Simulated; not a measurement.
# States layer by layer in Mg/W(110)

The density of states of Mg/W(110), projected onto the atoms of each layer (PBE, 6 × 6 k-points in the plane). Symbols along the top name the layers, the dashed line is the Fermi level. The brightest or darkest 1 % of values share one colour.

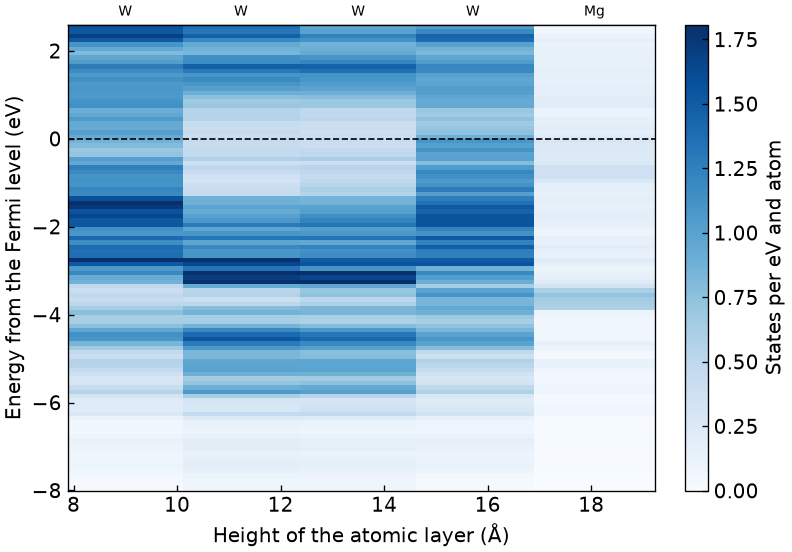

Within 1 eV of the Fermi level the W layer at 9.0 Å has the most states, 0.99 per eV and atom, and the Mg layer at 18.1 Å the fewest, 0.24. There is one Mg atom to 14.1 Å² of surface. Mg sits on the upper face alone, in hollows; whether it would rather sit elsewhere isn't told here. The lower face is bare. Only some of the empty bands were computed, so the map stops below the last of them and may lack states near its top. Spin–orbit coupling is left out.

Run time: 4.7 min on 4 threads of AMD EPYC 9R14 (Zen 4), shared host (relaxation of atoms and DOS, PBE, MgW8, 18 atoms, k-mesh 6×6×1, cutoff 420 eV).
